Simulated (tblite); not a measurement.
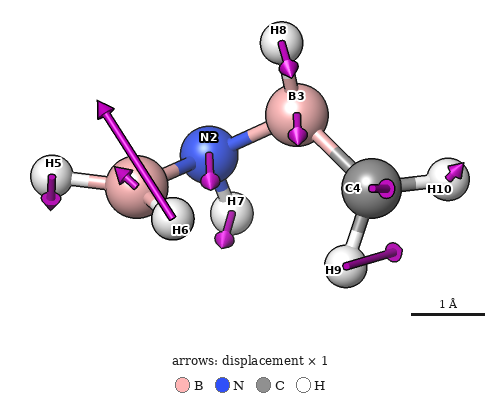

A relaxation of CH$_{6}$B$_{2}$N (multiplicity 2). The starting structure is drawn; purple arrows show the displacements, at their true length. The two geometries are superimposed by the best rigid fit.

Style: ball-and-stick. Shown face on.

Computed with GFN2-xTB geometry optimisation, gas phase (tblite). 

### Which element moves most?

Hydrogen: up to 1.98 Å, against 0.89 Å for nitrogen.

### What happened in the run?

The largest move after the best rigid fit is that of an H atom, 1.98 Å. By element the largest moves are H 1.98 Å, N 0.89 Å, B 0.66 Å, C 0.65 Å. Near-neighbour distances that change, for instance: B–N 1.534 → 1.404 Å, B–N 1.510 → 1.429 Å, B–C 1.572 → 1.513 Å, C–H 1.126 → 1.081 Å. Among the angles between lasting bonds that change: B–N–B 106.1° → 129.0°, B–C–H 112.8° → 123.5°, B–C–H 115.5° → 123.4°. After 77 geometry steps the energy has fallen by 2.299 eV. Cost: 0.2 s on 1 thread of Arm Neoverse V2 (shared host).
